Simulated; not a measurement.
# The band structure of ScCl₃ bilayer in an electric field

ScCl₃ bilayer, a = 6.354 Å in the plane. Computed with PBE (a plane-wave cutoff of 420 eV and 12 × 12 × 1 k-points). The field stands at right angles to the layer. Each panel has its zero at its own valence-band top.

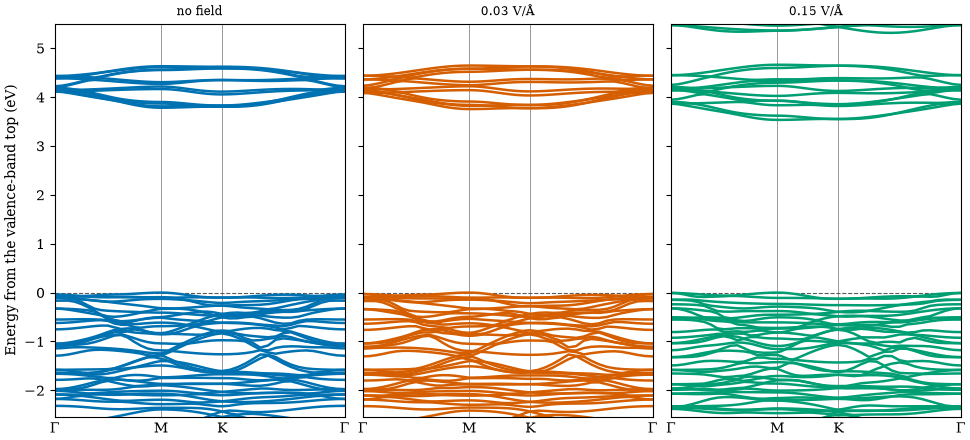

| field | gap on the path (eV) | smallest vertical gap (eV) | valence top | conduction bottom |
| --- | --- | --- | --- | --- |
| no field | 3.78 | 3.78 | M | M |
| 0.03 V/Å | 3.76 | 3.76 | M | M |
| 0.15 V/Å | 3.53 | 3.53 | M | M |

The gap on this path is largest with no field, 3.78 eV, and smallest with 0.15 V/Å, 3.53 eV. Gaps from PBE tend to fall short of measured ones, often by a third or more.

Run times and hardware (PBE-D3(BJ), ScCl3, 16 atoms, k-mesh 12×12×1, cutoff 420 eV), all on 4 threads of Intel Xeon Platinum 8375C at 2.90GHz (Ice Lake), shared host:

| run | wall time |
| --- | --- |
| SCF, bands and DOS | 1.8 min |
| SCF and bands | 70 s |
| SCF and bands (altered settings) | 64 s |
